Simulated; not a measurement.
H$_{5}$NOSi···HBr

Input

```
crystal:
  periodic: [false, false, false]
  atoms:
    - { symbol: Si, position_ang: [-0.752699, 0.02715, -0.662639] }
    - { symbol: Br, position_ang: [2.61458, -1.049504, 0.108363] }
    - { symbol: H, position_ang: [-2.139002, 0.256495, -1.120681] }
    - { symbol: H, position_ang: [0.193975, 0.443095, -1.717403] }
    - { symbol: O, position_ang: [-0.692015, -1.563575, -0.266083] }
    - { symbol: H, position_ang: [1.788435, -0.003264, 0.729313] }
    - { symbol: "N", position_ang: [-0.286735, 1.001906, 0.758306] }
    - { symbol: H, position_ang: [0.17015, -1.943275, -0.092065] }
    - { symbol: H, position_ang: [-0.780419, 0.840609, 1.625742] }
    - { symbol: H, position_ang: [-0.11627, 1.990363, 0.637149] }
basis:
  gaussian: { orbitals: def2-SVP }
hamiltonian:
  xc: { name: BHLYP }
  dispersion: d4
relax:
  f_tol: 0.03
  max_steps: 50
output:
  orbitals: {}
```

Run with:

```sh
dft run input.yaml --threads 2 --pin off --max-ram 3072MiB --backend cpu --events-out ev --progress --plain --runs-dir out
```

The fields are those of the relaxed geometry.

The calculation used RKS BHLYP-D4/def2-SVP.

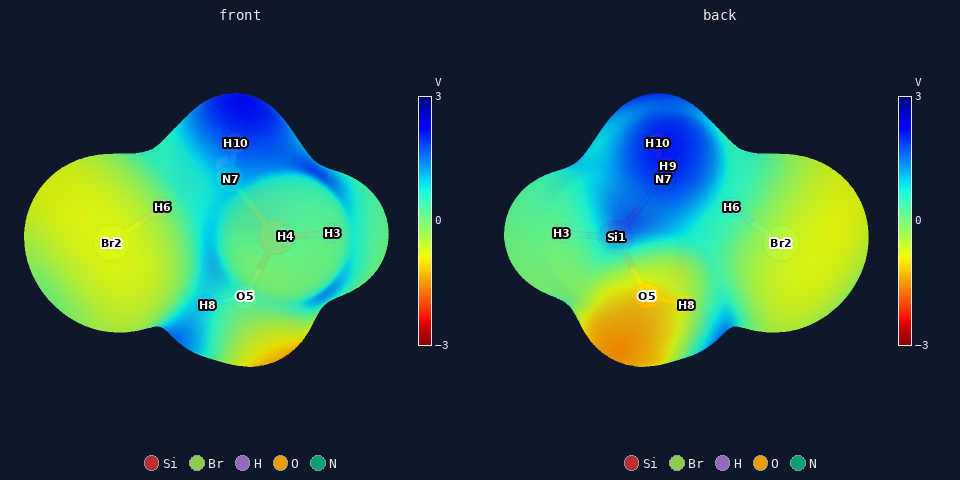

Figure 1. The electrostatic potential painted on the density surface at 0.002 e/bohr³, seen from the front and from behind; red is negative and blue positive.

> Where is the surface potential most negative and most positive?

The most negative region (about −1.5 V) lies over O5, the most positive (about +2.2 V) over H9 and H10. O5 is a likely acceptor of a hydrogen bond.

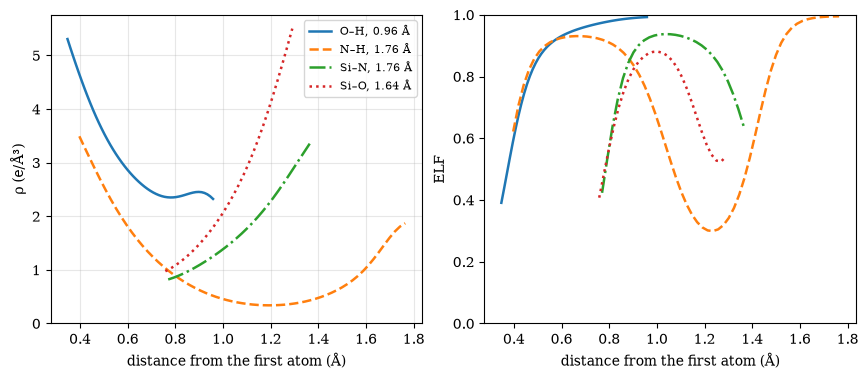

Figure 2. Electron density and ELF along straight lines between neighbouring atoms. The curves leave out the atomic cores.

> Compare the contacts.

O–H (0.96 Å): ρ is about 3.7 e/Å³ halfway; the ELF climbs to about 1 towards the hydrogen, as it does in any bond to H: a covalent bond by its length.
N7···H6 (1.76 Å): the density falls to about 0.34 e/Å³ on the way; the ELF dips to about 0.30 between them.
Si–N (1.76 Å): ρ is about 1 e/Å³ halfway; the ELF peaks at about 0.95 between the atoms (a shared but strongly polarised pair).
Si–O (1.64 Å): ρ is about 1.1 e/Å³ halfway; the ELF peaks at about 0.90 between the atoms: a shared but strongly polarised pair.

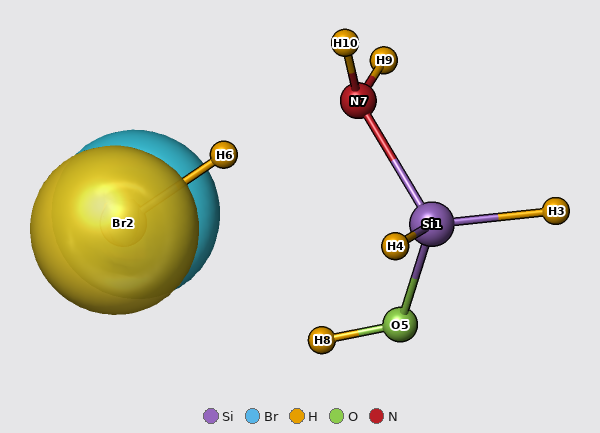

Figure 3. The HOMO at ±0.2 Å⁻³ᐟ² (yellow and cyan are the two phases), seen at a tilt.

> Describe this orbital and give its energy.

By Hirshfeld shares it lies mainly on Br2 (about 95 %); largely a lone pair of Br2. Its energy is −9.08 eV.

Run time: the BHLYP-D4/def2-SVP relaxation behind this (10 atoms in its input) took 48 s (wall time) on 2 threads of Arm Neoverse V1, with a peak memory of 0.25 GiB. The host was shared with other jobs. The program was a development build.
